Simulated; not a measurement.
# Sr on Pt(111): change of the work function

How does Sr on the fcc site change the work function of Pt(111) as the layer fills?

Method: plane-wave DFT, LDA, built-in PAW, in the first sound run; inputs show where later runs differ.

## 1. The structure

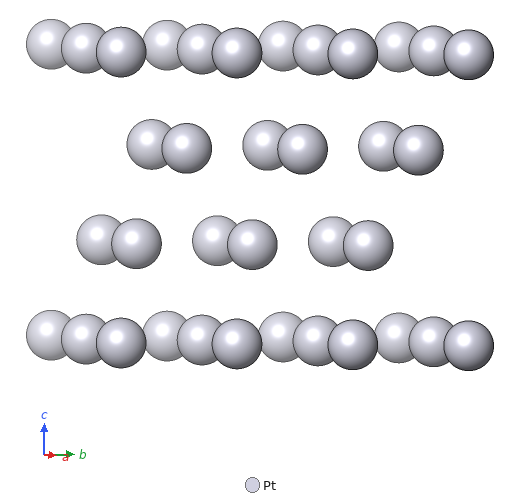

The cell as given, from the side, with the c axis up (platinum light grey). 2×3×1 cells are drawn. Some periodic images of atoms are drawn too.

The cell holds 4 atoms: 4 Pt. Cell: a = 2.772 Å, b = 2.772 Å, c = 24.790 Å, α = 90.0°, β = 90.0°, γ = 60.0°. Vacuum lies along c.

## 2. The clean slab

The bare slab comes first, as the zero from which every change is counted. The two lowest layers are held at bulk places and the upper ones relax. The dipole correction removes the false field that a one-sided slab makes across the periodic vacuum, so each face gets a flat vacuum level of its own.

File input.yaml:

```yaml
crystal:
  lattice:
    - [2.7718585823, 0.0, 0.0]
    - [1.3859292911, 2.4004999479, 0.0]
    - [0.0, 0.0, 24.7896391657]
  atoms:
    - { symbol: Pt, position: [0.0, 0.0, 0.3630549013] }
    - { symbol: Pt, position: [0.3333333333, 0.3333333333, 0.4543516338] }
    - { symbol: Pt, position: [0.6666666667, 0.6666666667, 0.5456483662] }
    - { symbol: Pt, position: [0.0, 0.0, 0.6369450987] }
kpoints:
  mp_grid: { grid: [12, 12, 1] }
hamiltonian:
  xc: lda
scf:
  occupations: { method: fermi_dirac, width: 0.1 }
  convergence: { dr2_threshold: 1.0e-08 }
efield:
  axis: 3
  dipole_correction: true
  ramp_position: 0.97
  ramp_width: 0.06
relax:
  f_tol: 0.02
  max_steps: 60
  constraints: [{ sites: [0, 1] }]
output:
  write_potential: true
  write_density: true
  volumetric_format: npy
```

The run is started by

```sh
> dft run input.yaml --threads 4 --pin off --max-ram 12288MiB --backend cpu --events-out ev --progress --plain --runs-dir out
```

Numbers of over 12 decimals in the logs are rounded to 6 here.

The log of the run:

```text
Engine: dft, aarch64-unknown-linux-gnu
Pseudopotentials: kind: paw
Pseudopotential: Pt, paw, valence charge 18, recommended cutoff 420 eV (normal), Pt.paw
Functional definition: SPW92
  exchange = slater_x
  correlation = pw_c
Crystal: 4 atoms, lattice volume = 164.946 Å³
Basis set: ecut = 420 eV, 3263 PW (Γ)
Bands: 44, of which v1, the nominal top of the filled ones, is band 36 counted from 1 (35 counted from 0)
Symmetry: 6 space group operations
k-points: 19 of 144 (time reversal used)
Non-local potential: Pt, projectors of the file, l = 0: 3, l = 1: 2, l = 2: 2, l = 3: 1
PAW form: soft (Blöchl's): semilocal exchange-correlation on the pseudo side does not see the compensation charge
PAW frozen core: Pt, regenerated for the run's functional, and the local potential with it (the file was generated under x = pbe(κ = 0.804, μ = 0.219515), c = pbe(β = 0.066725))
PAW one-centre angular grid: Pt, 590 points (default); XC on 64 Gauss nodes
Initial density: superposition of atomic densities (neutral atoms: chi_scale 0, normalization atom), corrected by the library's trained network
Initial wavefunctions: pseudopotential atomic-orbital guess
Functional: x = slater, c = lda
SCF iter   1: F=—  HF=-48978.390099 eV  |F-HF|=—  |Δ(HF+E_count)|=         —  Δρ=6.65e-3  dr2=2.96e-1  ethr=1.77e-3  p=-0.000 e·Å  D=-7.16e-15 V/Å  ΔV_dip=0.00 eV  dr2_dipole=4.95e-7  V_vac-E_F(+/−)=5.54/5.54 eV  ⟨swp⟩=9.1  Hψ=3922  notcnv=0  defer=5
efield: sawtooth ramp at fractional position 0.9700 (set: `efield.ramp_position`, or a place that a band, a saddle search or an elastic batch's reference lends), width 0.0600; the density the first Hamiltonian is built on has a dipole p = -0.000 e·Å; the dipole correction subtracts the counter field D = -7.16e-15 V/Å, which shifts the + side's vacuum level by +0.00 eV against the − side's; the planar-averaged density in the ramp window peaks in size at 7.4e-6 e/Å³
preconditioner: auto → LDOS  [metal: Δε(μ)=0.014 eV  Ē_g=7.803 eV  σ=0.100 eV  W_gap=0.04  n_scr=18 (ndim 8)  ℏωp=18.3 eV  f_vac=0.582  D(μ)=6.53/eV (n_scr^D=50)  β→1.0]
SCF iter   2: F=—  HF=-48978.382389 eV  |F-HF|=—  |Δ(HF+E_count)|=   7.71e-3  Δρ=3.67e-3  dr2=3.23e-2  ethr=4.11e-4  p=-0.000 e·Å  D=-8.09e-6 V/Å  ΔV_dip=0.00 eV  dr2_dipole=2.18e-7  V_vac-E_F(+/−)=6.11/6.11 eV  ⟨swp⟩=2.7  Hψ=1279  notcnv=0  defer=20
SCF iter   3: F=—  HF=-48978.380374 eV  |F-HF|=—  |Δ(HF+E_count)|=   2.02e-3  Δρ=1.87e-3  dr2=3.26e-2  ethr=4.49e-5  p=0.000 e·Å  D=9.93e-6 V/Å  ΔV_dip=-0.00 eV  dr2_dipole=2.46e-8  V_vac-E_F(+/−)=5.95/5.95 eV  ⟨swp⟩=2.9  Hψ=1659  notcnv=0  defer=20
SCF iter   4: F=—  HF=-48978.377328 eV  |F-HF|=—  |Δ(HF+E_count)|=   3.05e-3  Δρ=6.06e-4  dr2=1.40e-3  ethr=4.49e-5  p=-0.000 e·Å  D=-3.51e-6 V/Å  ΔV_dip=0.00 eV  dr2_dipole=6.53e-10  V_vac-E_F(+/−)=6.07/6.07 eV  ⟨swp⟩=2.0  Hψ=1130  notcnv=0  defer=20
SCF iter   5: F=—  HF=-48978.377245 eV  |F-HF|=—  |Δ(HF+E_count)|=   8.29e-5  Δρ=2.79e-4  dr2=1.68e-4  ethr=1.94e-6  p=-0.000 e·Å  D=-6.68e-7 V/Å  ΔV_dip=0.00 eV  dr2_dipole=8.55e-10  V_vac-E_F(+/−)=6.06/6.06 eV  ⟨swp⟩=2.2  Hψ=1191  notcnv=0  defer=20
SCF iter   6: F=—  HF=-48978.377254 eV  |F-HF|=—  |Δ(HF+E_count)|=   9.03e-6  Δρ=5.05e-5  dr2=1.33e-5  ethr=2.34e-7  p=-0.000 e·Å  D=-5.00e-7 V/Å  ΔV_dip=0.00 eV  dr2_dipole=9.32e-10  V_vac-E_F(+/−)=6.05/6.05 eV  ⟨swp⟩=2.2  Hψ=1240  notcnv=0  defer=20
SCF iter   7: F=—  HF=-48978.377259 eV  |F-HF|=—  |Δ(HF+E_count)|=   4.77e-6  Δρ=2.13e-5  dr2=5.33e-7  ethr=1.85e-8  p=-0.000 e·Å  D=-2.78e-7 V/Å  ΔV_dip=0.00 eV  dr2_dipole=3.75e-10  V_vac-E_F(+/−)=6.05/6.05 eV  ⟨swp⟩=2.9  Hψ=1411  notcnv=0  defer=20
SCF iter   8: F=—  HF=-48978.377257 eV  |F-HF|=—  |Δ(HF+E_count)|=   1.11e-6  Δρ=5.30e-6  dr2=3.63e-8  ethr=7.40e-10  p=0.000 e·Å  D=9.52e-9 V/Å  ΔV_dip=-0.00 eV  dr2_dipole=4.13e-11  V_vac-E_F(+/−)=6.05/6.05 eV  ⟨swp⟩=2.9  Hψ=1666  notcnv=0  defer=11
SCF iter   9: F=-48978.377257 eV  HF=-48978.377257 eV  |F-HF|=2.57e-9  |Δ(HF+E_count)|=   7.62e-8  Δρ=1.03e-6  dr2=2.15e-9  ethr=1.39e-11  p=-0.000 e·Å  D=-6.26e-8 V/Å  ΔV_dip=0.00 eV  dr2_dipole=5.45e-12  V_vac-E_F(+/−)=6.05/6.05 eV  ⟨swp⟩=10.6  Hψ=6083  notcnv=0
SCF 1 converged in 9 iterations: F = -48978.377257 eV  dr2 = 2.15e-9
  greatest PAW one-centre occupation: 1.000 electrons in one spin orbital (limit 2), on the Pt atom at site 2 (counted from 0), in its partial waves of l = 0
relax step   1: F+E_penalty+E_count = -48978.37725747 eV  Δ(F+E_penalty+E_count) = +0.000e0 eV  max|allowed force component| = 2.075e-1 eV/Å  Δτ_max = 0.0000 Å  (9 SCF iters, accepted)
Initial density: handed on by an earlier stage of this run
Initial wavefunctions: those handed on with the density
iter 1 solved again at ethr=8.99e-4 eV; its pass at ethr=3.10e-3 eV (dr2=6.47e-1 eV) is discarded
SCF iter   1: F=—  HF=-48978.420866 eV  |F-HF|=—  |Δ(HF+E_count)|=         —  Δρ=1.32e-2  dr2=6.39e-1  ethr=8.99e-4  p=0.000 e·Å  D=3.75e-8 V/Å  ΔV_dip=-0.00 eV  dr2_dipole=1.67e-1  V_vac-E_F(+/−)=5.96/5.96 eV  ⟨swp⟩=1.6  Hψ=3420  notcnv=0  defer=13
efield: sawtooth ramp at fractional position 0.9700 (set: `efield.ramp_position`, or a place that a band, a saddle search or an elastic batch's reference lends), width 0.0600; the density the first Hamiltonian is built on has a dipole p = 0.000 e·Å; the dipole correction subtracts the counter field D = 3.75e-8 V/Å, which shifts the + side's vacuum level by -0.00 eV against the − side's; the planar-averaged density in the ramp window peaks in size at 1.7e-6 e/Å³
preconditioner: auto → LDOS  [metal: Δε(μ)=0.031 eV  Ē_g=8.023 eV  σ=0.100 eV  W_gap=0.08  n_scr=18 (ndim 8)  ℏωp=18.3 eV  f_vac=0.588  D(μ)=6.35/eV (n_scr^D=38)  β→1.0]
SCF iter   2: F=—  HF=-48978.405811 eV  |F-HF|=—  |Δ(HF+E_count)|=   1.51e-2  Δρ=6.38e-3  dr2=2.01e-1  ethr=8.88e-4  p=-0.009 e·Å  D=-1.01e-2 V/Å  ΔV_dip=0.25 eV  dr2_dipole=5.36e-2  V_vac-E_F(+/−)=6.25/6.00 eV  ⟨swp⟩=2.3  Hψ=1330  notcnv=0  defer=13
SCF iter   3: F=—  HF=-48978.382404 eV  |F-HF|=—  |Δ(HF+E_count)|=   2.34e-2  Δρ=3.48e-3  dr2=4.37e-2  ethr=2.79e-4  p=0.007 e·Å  D=7.39e-3 V/Å  ΔV_dip=-0.18 eV  dr2_dipole=3.20e-4  V_vac-E_F(+/−)=5.82/6.00 eV  ⟨swp⟩=2.8  Hψ=1448  notcnv=0  defer=13
SCF iter   4: F=—  HF=-48978.374295 eV  |F-HF|=—  |Δ(HF+E_count)|=   8.11e-3  Δρ=1.38e-3  dr2=4.22e-3  ethr=6.06e-5  p=0.003 e·Å  D=2.93e-3 V/Å  ΔV_dip=-0.07 eV  dr2_dipole=1.55e-4  V_vac-E_F(+/−)=5.93/6.01 eV  ⟨swp⟩=2.1  Hψ=1258  notcnv=0  defer=14
[...]
SCF iter   6: F=—  HF=-48978.392094 eV  |F-HF|=—  |Δ(HF+E_count)|=   2.49e-5  Δρ=7.34e-5  dr2=4.72e-5  ethr=3.38e-7  p=0.000 e·Å  D=5.38e-4 V/Å  ΔV_dip=-0.01 eV  dr2_dipole=1.08e-6  V_vac-E_F(+/−)=6.01/6.03 eV  ⟨swp⟩=2.2  Hψ=1178  notcnv=0  defer=20
SCF iter   7: F=—  HF=-48978.392100 eV  |F-HF|=—  |Δ(HF+E_count)|=   5.21e-6  Δρ=3.54e-5  dr2=1.15e-5  ethr=6.56e-8  p=0.000 e·Å  D=4.32e-4 V/Å  ΔV_dip=-0.01 eV  dr2_dipole=1.48e-8  V_vac-E_F(+/−)=6.02/6.03 eV  ⟨swp⟩=2.3  Hψ=1214  notcnv=0  defer=20
SCF iter   8: F=—  HF=-48978.392105 eV  |F-HF|=—  |Δ(HF+E_count)|=   5.48e-6  Δρ=2.09e-5  dr2=1.99e-6  ethr=1.60e-8  p=0.000 e·Å  D=4.18e-4 V/Å  ΔV_dip=-0.01 eV  dr2_dipole=1.92e-9  V_vac-E_F(+/−)=6.02/6.03 eV  ⟨swp⟩=1.3  Hψ=886  notcnv=0  defer=20
SCF iter   9: F=—  HF=-48978.392105 eV  |F-HF|=—  |Δ(HF+E_count)|=   4.40e-7  Δρ=6.12e-6  dr2=1.45e-7  ethr=2.76e-9  p=0.000 e·Å  D=4.19e-4 V/Å  ΔV_dip=-0.01 eV  dr2_dipole=1.06e-10  V_vac-E_F(+/−)=6.02/6.03 eV  ⟨swp⟩=1.9  Hψ=1147  notcnv=0  defer=20
SCF iter  10: F=—  HF=-48978.392105 eV  |F-HF|=—  |Δ(HF+E_count)|=   4.00e-8  Δρ=2.46e-6  dr2=1.79e-8  ethr=2.01e-10  p=0.000 e·Å  D=4.14e-4 V/Å  ΔV_dip=-0.01 eV  dr2_dipole=4.84e-13  V_vac-E_F(+/−)=6.02/6.03 eV  ⟨swp⟩=2.2  Hψ=1190  notcnv=0  defer=20
SCF iter  11: F=-48978.392105 eV  HF=-48978.392105 eV  |F-HF|=3.38e-9  |Δ(HF+E_count)|=   5.38e-9  Δρ=9.97e-7  dr2=5.11e-9  ethr=1.39e-11  p=0.000 e·Å  D=4.16e-4 V/Å  ΔV_dip=-0.01 eV  dr2_dipole=4.23e-10  V_vac-E_F(+/−)=6.02/6.03 eV  ⟨swp⟩=9.9  Hψ=5812  notcnv=0
SCF 3 converged in 11 iterations: F = -48978.392105 eV  dr2 = 5.11e-9
relax step   3: F+E_penalty+E_count = -48978.39210550 eV  Δ(F+E_penalty+E_count) = -1.485e-2 eV  max|allowed force component| = 3.494e-2 eV/Å  Δτ_max = 0.0862 Å  (11 SCF iters, accepted)
SCF iter   1: F=—  HF=-48978.392148 eV  |F-HF|=—  |Δ(HF+E_count)|=         —  Δρ=1.55e-4  dr2=1.13e-4  ethr=4.54e-7  p=0.000 e·Å  D=4.16e-4 V/Å  ΔV_dip=-0.01 eV  dr2_dipole=3.79e-5  V_vac-E_F(+/−)=6.02/6.03 eV  ⟨swp⟩=2.6  Hψ=1570  notcnv=0  defer=20
efield: sawtooth ramp at fractional position 0.9700 (set: `efield.ramp_position`, or a place that a band, a saddle search or an elastic batch's reference lends), width 0.0600; the density the first Hamiltonian is built on has a dipole p = 0.000 e·Å; the dipole correction subtracts the counter field D = 4.16e-4 V/Å, which shifts the + side's vacuum level by -0.01 eV against the − side's; the planar-averaged density in the ramp window peaks in size at 8.3e-7 e/Å³
preconditioner: auto → LDOS  [metal: Δε(μ)=0.066 eV  Ē_g=7.941 eV  σ=0.100 eV  W_gap=0.16  n_scr=18 (ndim 8)  ℏωp=18.3 eV  f_vac=0.586  D(μ)=6.56/eV (n_scr^D=50)  β→1.0]
SCF iter   2: F=—  HF=-48978.392144 eV  |F-HF|=—  |Δ(HF+E_count)|=   4.22e-6  Δρ=4.94e-5  dr2=5.57e-6  ethr=1.56e-7  p=0.000 e·Å  D=4.94e-4 V/Å  ΔV_dip=-0.01 eV  dr2_dipole=3.08e-8  V_vac-E_F(+/−)=6.01/6.03 eV  ⟨swp⟩=1.9  Hψ=1180  notcnv=0  defer=20
SCF iter   3: F=—  HF=-48978.392147 eV  |F-HF|=—  |Δ(HF+E_count)|=   2.58e-6  Δρ=3.59e-5  dr2=8.11e-6  ethr=7.74e-9  p=0.000 e·Å  D=4.24e-4 V/Å  ΔV_dip=-0.01 eV  dr2_dipole=9.94e-7  V_vac-E_F(+/−)=6.02/6.03 eV  ⟨swp⟩=3.0  Hψ=1807  notcnv=0  defer=20
SCF iter   4: F=—  HF=-48978.392146 eV  |F-HF|=—  |Δ(HF+E_count)|=   1.12e-6  Δρ=9.68e-6  dr2=4.06e-7  ethr=7.74e-9  p=0.000 e·Å  D=4.38e-4 V/Å  ΔV_dip=-0.01 eV  dr2_dipole=3.38e-8  V_vac-E_F(+/−)=6.02/6.03 eV  ⟨swp⟩=2.0  Hψ=1208  notcnv=0  defer=20
SCF iter   5: F=—  HF=-48978.392146 eV  |F-HF|=—  |Δ(HF+E_count)|=   4.68e-8  Δρ=4.28e-6  dr2=1.32e-7  ethr=5.63e-10  p=0.000 e·Å  D=4.58e-4 V/Å  ΔV_dip=-0.01 eV  dr2_dipole=4.51e-9  V_vac-E_F(+/−)=6.02/6.03 eV  ⟨swp⟩=3.3  Hψ=1715  notcnv=0  defer=20
SCF iter   6: F=—  HF=-48978.392145 eV  |F-HF|=—  |Δ(HF+E_count)|=   7.97e-9  Δρ=1.86e-6  dr2=3.59e-8  ethr=1.84e-10  p=0.000 e·Å  D=4.52e-4 V/Å  ΔV_dip=-0.01 eV  dr2_dipole=4.78e-10  V_vac-E_F(+/−)=6.02/6.03 eV  ⟨swp⟩=2.2  Hψ=1192  notcnv=0  defer=20
SCF iter   7: F=-48978.392145 eV  HF=-48978.392145 eV  |F-HF|=4.81e-9  |Δ(HF+E_count)|=  1.46e-10  Δρ=8.27e-7  dr2=5.11e-9  ethr=1.39e-11  p=0.000 e·Å  D=4.50e-4 V/Å  ΔV_dip=-0.01 eV  dr2_dipole=2.24e-10  V_vac-E_F(+/−)=6.02/6.03 eV  ⟨swp⟩=9.9  Hψ=5729  notcnv=0
SCF 4 converged in 7 iterations: F = -48978.392145 eV  dr2 = 5.11e-9
relax step   4: F+E_penalty+E_count = -48978.39214549 eV  Δ(F+E_penalty+E_count) = -4.000e-5 eV  max|allowed force component| = 1.472e-3 eV/Å  Δτ_max = 0.0025 Å  (7 SCF iters, accepted)
NSCF: frozen V_eff on 19 k-points
the band table was solved once a step of the walk had ended and its energy, with any forces and stress, was formed, with the checks that follow a solve (4281 applications of the Hamiltonian). They found nothing against the state; the energy, forces and stress were not computed again (output.eigenvalues in the input reference)
WARN: The output density's exchange-correlation potential varies sharply where the density is thin. Do not read a vacuum level from v_tot or v_xc, or from such a field of the output density. On a cell that repeats whose density bears no net charge and no dipole along the vacuum's axis use v_es (v_loc + v_h of the components); under efield.dipole_correction with no amplitude use v_es + v_field, which holds any externa [...]
SCF converged after 7 iterations
Free energy (F): -48978.392145 eV
Harris-Foulkes:  -48978.392145 eV  (|F-HF|=4.81e-9)
Internal energy: -48978.178339 eV  (E = F + TS)
E sigma→0 (E₀):  -48978.285242 eV
Entropy (-TS):   -0.213807 eV (-53.452 meV/atom)
Fermi energy:    4.581398 eV
Dipole field:    D = 0.000428 V/Å  (p = 0.000390 e·Å, saw-weighted, corrected)
Work function:   Φ+ = 6.0158 eV   Φ− = 6.0265 eV
Levels:          The Fermi level and band energies are counted from a zero that moves with the ramp; work functions are not
--- Per-component energies (eV) ---
  E_band       = -1853.271208
  E_kinetic    = 2550.050508
  E_local      = -127927.220707  (includes V_loc(G=0)·N_el)
  E_nonlocal   = 828.565604
  E_hartree    = 62541.337004
  E_xc         = -1038.891959
  E_vxc        = -1207.472031  (∫ρ·V_xc dr)
  E_paw        = -36710.754978  (= ΣΔE_a)
  E_vpaw       = -1179.862357  (= ΣTr[D̂ρ^β])
  E_aug_tail   = 0.000692  (compensation charges beyond the density's cutoff)
  E_efield     = 0.000000  (sawtooth field / dipole correction)
  E_vefield    = 0.001111  (∫n·V_field dr)
  E_ewald      = 50776.880020
  E_core_change = 1.855478  (= ΣΔE_core)
  E_smearing   = -0.213807  (= −TS)
  E_closure    = -0.000000  (closes the sum)
  Σ components = -48978.392145   (vs F -48978.392145, Δ=0.00e0)
--- Forces (eV/Å), atoms counted from 1 ---
  atom   1  Pt     0.00000000    -0.00000000     0.19314610
  atom   2  Pt     0.00000000     0.00000000    -0.19273483
  atom   3  Pt    -0.00000000    -0.00000000    -0.00147207
  atom   4  Pt    -0.00000000     0.00000000     0.00109660
  max |Σ_I F_I| component: 3.58e-5 eV/Å
--- Band table (eV; the first three rows and the last of 19) ---
  k-point 0: bands = [... 32 lower, 2.9218, 3.2704, 3.2704, 4.0422, 4.0422, 4.0945, 4.5861, 4.5861, ... 4 higher]
  k-point 1: bands = [... 32 lower, 2.7924, 3.1583, 3.3124, 3.4435, 3.8975, 4.0381, 4.6006, 5.0673, ... 4 higher]
  k-point 2: bands = [... 32 lower, 2.6545, 2.7153, 3.0907, 3.3351, 4.0272, 4.2779, 4.6354, 6.0902, ... 4 higher]
  k-point 18: bands = [... 32 lower, 3.8756, 4.2839, 4.2914, 4.2952, 9.3280, 9.4251, 9.4258, 10.2014, ... 4 higher]
--- Relaxed structure (4 steps of the walk, 3 accepted, 0 SCFs on fresh bases) ---
  F+E_penalty+E_count = -48978.39214549 eV   max|allowed force component| = 1.472e-3 eV/Å
  atoms:
    - { symbol: Pt, position: [0.0, 0.0, 0.363055] }
    - { symbol: Pt, position: [0.333333, 0.333333, 0.454352] }
    - { symbol: Pt, position: [0.666667, 0.666667, 0.543305] }
    - { symbol: Pt, position: [-1.3266162827028514e-18, 6.633081413514242e-19, 0.633474] }
```

Elapsed: 15 s, on 4 threads of Arm Neoverse V1, shared host; peak memory 0.46 GiB; 60 s of CPU time.

Step by step:

| step | energy less that of the first step (eV) | largest force component (eV/Å) |
| --- | --- | --- |
| 1 | 0.0000 | 0.2075 |
| 2 | 0.0041 | 0.3036 |
| 3 | -0.0148 | 0.0349 |
| 4 | -0.0149 | 0.0015 |

Relaxation step 2 was tried and not accepted.

Forces are held to the 6 operations that the run works with; a distortion that breaks them can't arise in this run.

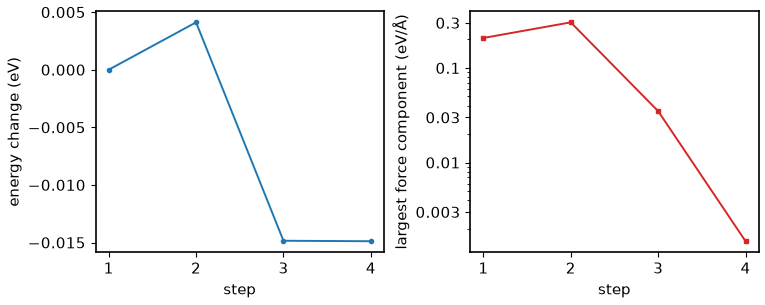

Energy and largest force along the relaxation.

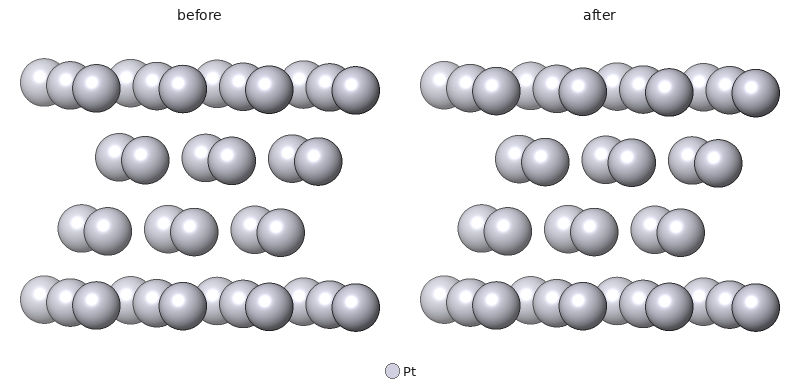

The structure before and after the relaxation, drawn at the same scale.

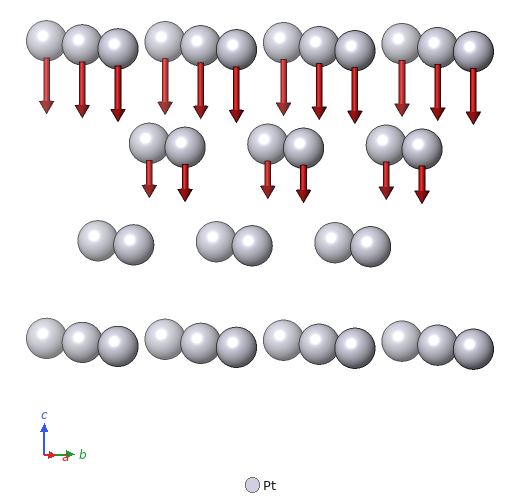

Displacements in the relaxation, exaggerated; the longest in the cell stands for 0.09 Å. 2×3×1 cells are drawn. Some periodic images of atoms are drawn too.

The atoms that moved most (Å):

| atom | dx | dy | dz | length |
| --- | --- | --- | --- | --- |
| Pt4 | 0.000 | 0.000 | -0.086 | 0.086 |
| Pt3 | 0.000 | 0.000 | -0.058 | 0.058 |

This step gave:

| Item | Value |
| --- | --- |
| energy at zero smearing | -48978.2852 eV |
| work function, upper face | 6.016 eV |
| dipole along the normal | 3.90e-4 e·Å |

Running mean over 2.263 Å of the planar mean; the ramp of the sawtooth is left out. The electron's electrostatic potential energy less the Fermi level by z:

| z (Å) | electron's electrostatic potential energy less the Fermi level (eV) |
| --- | --- |
| 4 | 6.03 |
| 5 | 6.02 |
| 6 | 5.97 |
| 7 | 4.96 |
| 8 | -4.71 |
| 9 | -11.4 |
| 10 | -11.9 |
| 11 | -12.1 |
| 12 | -12.7 |
| 13 | -12.5 |
| 14 | -12.2 |
| 15 | -12.1 |
| 16 | -10.8 |
| 17 | -0.879 |
| 18 | 5.56 |
| 19 | 5.99 |
| 20 | 6.01 |
| 21 | 6.02 |

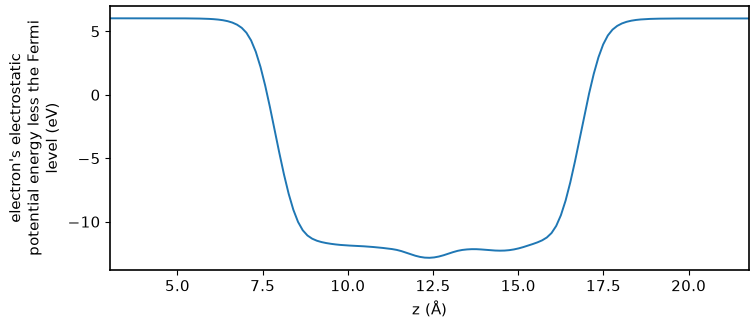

Electron's electrostatic potential energy less the Fermi level, plotted against z.

The relaxation took 4 steps and lowered the energy by 0.015 eV; the largest force on the free atoms ends at 0.0015 eV/Å.

The work function of the upper face is 6.02 eV.

(Continued in part 2 of 4.)

[Logs are printed without paths, hosts, clocks, repeated set-up lines and the standing remarks that a program may print on its own settings, such as how far it seeks lower states.]

[Hosts, paths, dates, database ids (printed as entryN), source tags and the programs' standing remarks are cut or masked in the printed files.]

[Maps of the electrostatic potential energy from the program leave out the sawtooth potential of an applied field or a dipole correction, so their vacuum need not be flat; planar profiles and work functions include it.]
